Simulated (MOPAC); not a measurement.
# PM6 run of C4H9ClO (2-chloroethyl ethyl ether)

Aim: the vertical ionisation energy of C4H9ClO (2-chloroethyl ethyl ether) at PM6, from 2 runs. 

Program for the calculation: MOPAC 23.2.5.

9 further runs of the same task are left out: 9 set aside as unsound or not needed.

## (1) The structure to begin with

C4H9ClO has 15 atoms, charge 0, and is taken as a singlet. SMILES: `CCOCCCl`. The shape was relaxed beforehand at PM6. This is one conformer, not always the lowest.

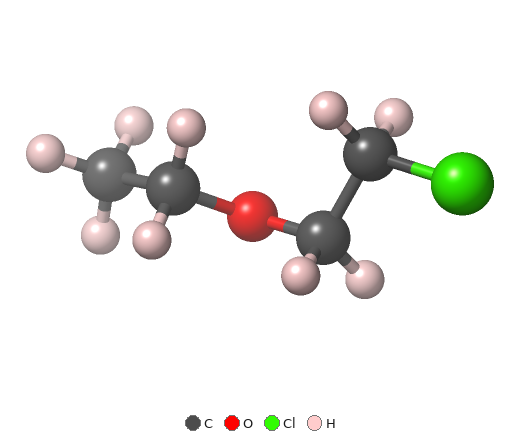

Viewed from a chosen angle; carbon dark grey, oxygen red, chlorine green, hydrogen pink.

## (2) Vibrational wavenumbers at PM6

c4h9clo.mop

```
PM6 FORCE THERMO(200,600,200) AUX(PRECISION=6) T=10M THREADS=1
C4H9ClO
CCOCCCl
C 0.414904 1 -2.339196 1 -0.086071 1
C 0.734548 1 -0.859726 1 0.026950 1
O -0.410045 1 -0.213405 1 -0.595938 1
C -0.330009 1 1.215017 1 -0.674336 1
C -0.761480 1 1.820908 1 0.659918 1
Cl -0.760792 1 3.600844 1 0.490274 1
H -0.528093 1 -2.580307 1 0.423595 1
H 0.283770 1 -2.635318 1 -1.136267 1
H 1.207693 1 -2.957033 1 0.347884 1
H 0.811091 1 -0.522737 1 1.074217 1
H 1.647458 1 -0.579768 1 -0.526633 1
H 0.677194 1 1.547330 1 -0.978906 1
H -1.052311 1 1.448199 1 -1.483258 1
H -0.079149 1 1.553108 1 1.485920 1
H -1.781595 1 1.495312 1 0.940412 1
```

On the command line:

```
$ mopac c4h9clo.mop
```

c4h9clo.out:

```text
MOPAC v23.2.5
PM6 CALCULATION RESULTS
[...]
           Empirical Formula: C4 H9 O Cl  =    15 atoms
      MOLECULAR POINT GROUP   :   C1
[...]
 DIPOLE           X         Y         Z       TOTAL
 POINT-CHG.    -1.247    -2.006    -0.269     2.377
 HYBRID         0.069     0.112     0.135     0.189
 SUM           -1.178    -1.894    -0.134     2.234
          GRADIENT NORM =   0.01088
[...]
          ZERO POINT ENERGY      72.615 KCAL/MOL
[...]
 FREQUENCY            29.34         C  1 -- C  2         +23.7% (999.0%)      0.0%
[...]
 FREQUENCY            37.59         C  4 -- C  5         +17.6% (999.0%)      0.0%
[...]
 FREQUENCY          2716.56         C  2 -- H 10         +24.3% ( 48.7%)     96.9%
[...]
 FREQUENCY          2717.30         C  2 -- H 10         +21.7% ( 46.0%)     96.8%
[...]
 FREQUENCY          2729.63         C  5 -- H 14         +29.5% ( 53.4%)     96.6%
[...]
 FREQUENCY          2789.35         C  1 -- H  7         +34.0% ( 56.1%)     95.7%
[...]
   TEMP. (K)   PARTITION FUNCTION   H.O.F.    ENTHALPY  HEAT CAPACITY ENTROPY
                                   KCAL/MOL   CAL/MOLE    CAL/K/MOL  CAL/K/MOL
 298.00  VIB.     0.1058D+04                  3385.4095    20.5134    25.1988
         ROT.     0.2684D+06                   888.2803     2.9808    27.8210
         INT.     0.2838D+09                  4273.6898    23.4942    53.0198
         TRA.     0.1094D+28                  1480.4672     4.9680    39.9608
         TOT.                      -66.447    5754.1570    28.4622    92.9806
 200.00  VIB.     0.1471D+03                  1707.3206    14.0885    18.4553
         ROT.     0.1476D+06                   596.1613     2.9808    26.6324
[...]
           FORCE CONSTANT IN CARTESIAN COORDINATES (Millidynes/A)
    ATOM   CHEMICAL       X               Y               Z
   NUMBER   SYMBOL  FORCE CONSTANT  FORCE CONSTANT  FORCE CONSTANT
      1       C        7.339052        6.494908        6.221802
      2       C        7.726929        6.531275        6.367630
      3       O        6.461358        6.076001        0.923268
      4       C        6.831428        6.804414        6.861472
      5       C        5.002447        5.983855        6.744652
      6      Cl        3.725893        0.560032        0.416355
      7       H        1.201942        1.324913        2.830695
      8       H        1.200723        1.336978        2.819013
      9       H        1.211483        3.620213        0.508552
     10       H        1.254965        1.402175        2.834855
[...]
 * JOB ENDED NORMALLY *
[...]
```

Run time: 0.58 s. Hardware: 1 thread of Arm Neoverse N1, shared host.

## (3) The doublet cation: the energy at PM6

input.mop

```
pm6 uhf doublet charge=1 1scf disp aux(precision=6) threads=1
C4H9ClO charge 1

C      0.414904 1    -2.339196 1    -0.086071 1
C      0.734548 1    -0.859726 1     0.026950 1
O     -0.410045 1    -0.213405 1    -0.595938 1
C     -0.330009 1     1.215017 1    -0.674336 1
C     -0.761480 1     1.820908 1     0.659918 1
Cl    -0.760792 1     3.600844 1     0.490274 1
H     -0.528093 1    -2.580307 1     0.423595 1
H      0.283770 1    -2.635318 1    -1.136267 1
H      1.207693 1    -2.957033 1     0.347884 1
H      0.811091 1    -0.522737 1     1.074217 1
H      1.647458 1    -0.579768 1    -0.526633 1
H      0.677194 1     1.547330 1    -0.978906 1
H     -1.052311 1     1.448199 1    -1.483258 1
H     -0.079149 1     1.553108 1     1.485920 1
H     -1.781595 1     1.495312 1     0.940412 1
```

On the command line:

```
$ mopac input.mop
```

input.out (excerpt; [...] marks lines left out):

```text
MOPAC v23.2.5
PM6 CALCULATION RESULTS
[...]
           Empirical Formula: C4 H9 O Cl  =    15 atoms
      MOLECULAR POINT GROUP   :   C1
[...]
     SCF FIELD WAS ACHIEVED
[...]
                              SUM =        151.45225 KCAL/MOL = FINAL HEAT OF FORMATION
          TOTAL ENERGY            =      -1149.31397 EV
          ELECTRONIC ENERGY       =      -4498.32890 EV
          CORE-CORE REPULSION     =       3349.01494 EV
          COSMO AREA              =        148.45 SQUARE ANGSTROMS
          COSMO VOLUME            =        136.62 CUBIC ANGSTROMS
          IONIZATION POTENTIAL    =         14.754548 EV
          ALPHA SOMO LUMO (EV)    =        -14.765 -5.653
          BETA  SOMO LUMO (EV)    =        -14.755 -8.772
          NO. OF ALPHA ELECTRONS  =         19
          NO. OF BETA  ELECTRONS  =         18
          MOLECULAR WEIGHT        =        108.5675         POINT GROUP:  C1
[...]
                             CARTESIAN COORDINATES
   1    C        0.414904000    -2.339196000    -0.086071000
[...]
              NET ATOMIC CHARGES AND DIPOLE CONTRIBUTIONS
  ATOM NO.   TYPE          CHARGE      No. of ELECS.   s-Pop       p-Pop       d-Pop
    1          C          -0.492020        4.4920     1.08917     3.40285
    2          C          -0.125827        4.1258     1.13623     2.98959
    3          O           0.199178        5.8008     1.89169     3.90914
    4          C          -0.204396        4.2044     1.14199     3.06241
    5          C          -0.236258        4.2363     1.12164     3.11462
    6         Cl           0.002866        6.9971     1.99260     4.99756     0.00697
    7          H           0.195859        0.8041     0.80414
    8          H           0.197233        0.8028     0.80277
    9          H           0.215924        0.7841     0.78408
   10          H           0.213400        0.7866     0.78660
   11          H           0.212007        0.7880     0.78799
   12          H           0.210583        0.7894     0.78942
[...]
 DIPOLE           X         Y         Z       TOTAL
 POINT-CHG.     2.054    -5.793    -0.918     6.214
 HYBRID        -0.056     0.135    -0.204     0.251
 SUM            1.998    -5.657    -1.122     6.104
[...]
                    (S**2)  =    0.772517
[...]
 * JOB ENDED NORMALLY *
[...]
```

It took 0.06 s on 1 thread of Arm Neoverse N1, shared host.

## (4) Outcome

At PM6:

| quantity | value |
| --- | --- |
| run 2, PM6: heat of formation | -66.4 kcal/mol |
| run 2, PM6: lowest harmonic wavenumber | 29 cm⁻¹ |
| run 2, PM6: highest harmonic wavenumber | 2789 cm⁻¹ |
| run 2, PM6: zero-point energy | 303.8 kJ/mol |
| doublet cation: total energy | -42.23651 Eh |
| doublet cation: HOMO energy (over α and β) | -14.76 eV |
| doublet cation: LUMO energy (over α and β) | -8.77 eV |
| doublet cation: heat of formation | 151.5 kcal/mol |
| doublet cation: ⟨S²⟩ | 0.773 |
| vertical ionisation energy (to the doublet cation) | 9.449 eV |

Removing an electron at fixed nuclei costs 9.45 eV (912 kJ/mol). All 39 modes (run 2, PM6) are real, though the softest (29 cm⁻¹) is within numerical noise.
